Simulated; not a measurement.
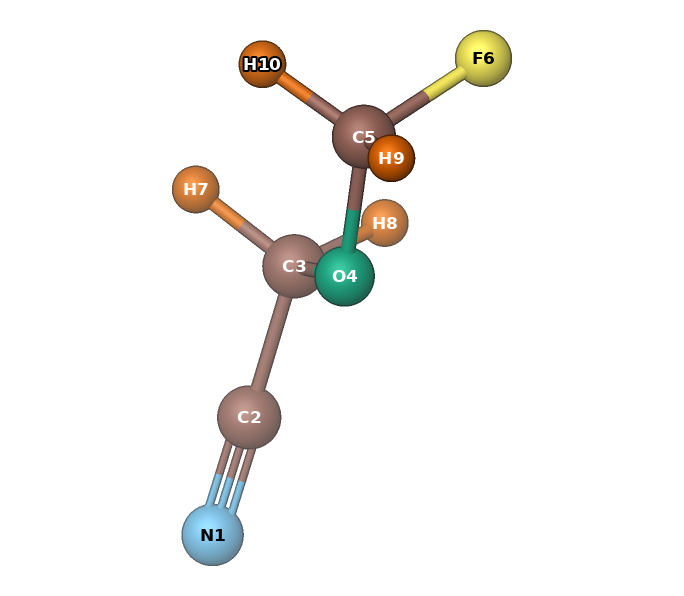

C3 lies behind O4. The molecule seen a little off the O4–C3 bond, O4 in front. Depth is shown by fading: the farther an atom, the more it takes the colour of the background. The computed structure is the end point of a PBE0-D4/def2-TZVP optimisation. No frequency run is at hand to confirm it as a minimum.

### What is the torsion angle C5–O4–C3–C2? The sign is positive where the front bond must turn clockwise to cover the back bond.

−169°, antiperiplanar (anti).

The PBE0-D4/def2-TZVP relaxation behind this (10 atoms in its input) took 20 s of wall time on 4 threads of Arm Neoverse V2. The host was shared, so the time is rough. The program was a development build.
